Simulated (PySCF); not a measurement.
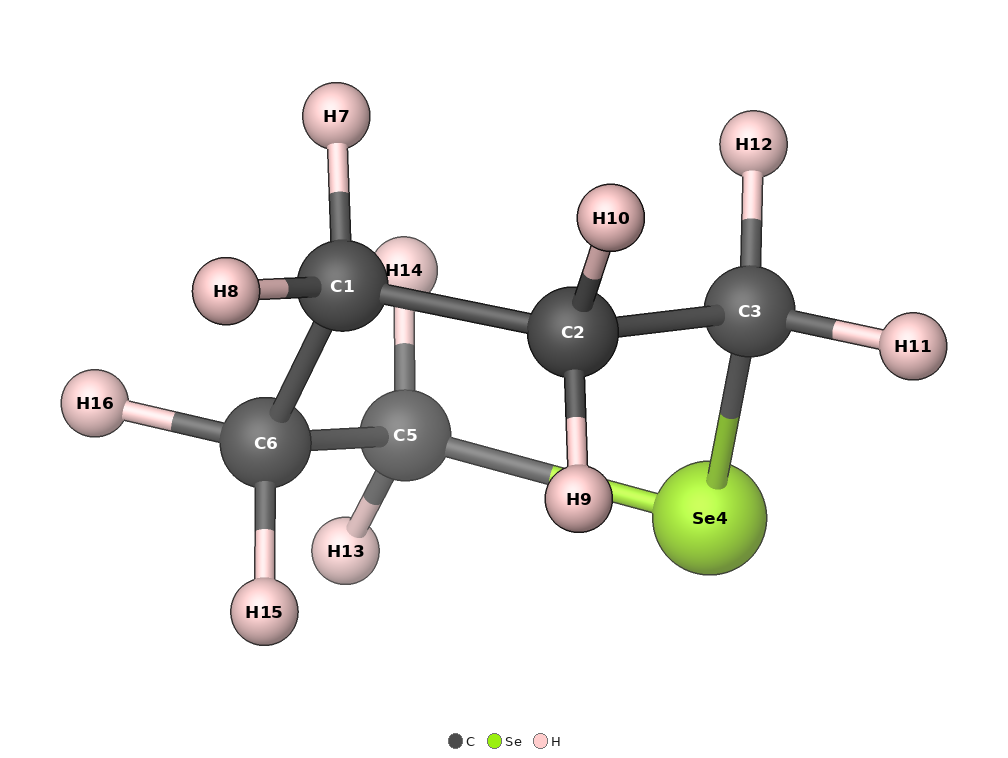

Distant atoms are faded towards the background colour. The geometry was computed by an optimisation with PBE0-D3(BJ)/def2-SVP. No frequency run is at hand to confirm it as a minimum.

Question: What is the conformation of the ring C1–C2–C3–Se4–C5–C6?

Answer: It is a chair (Cremer–Pople θ = 7°, folded into 0 to 90°). The Cremer–Pople amplitude Q is 0.65 Å.

Question: Give the torsion angles round the ring, beginning with the bond from its second to its third atom.

Answer: −61°, 52°, −52°, 61°, −62°, 62°.

The PBE0-D3(BJ)/def2-SVP geometry optimisation behind this (16 atoms in its input) took 53 s (wall time) on one thread (processor not recorded).
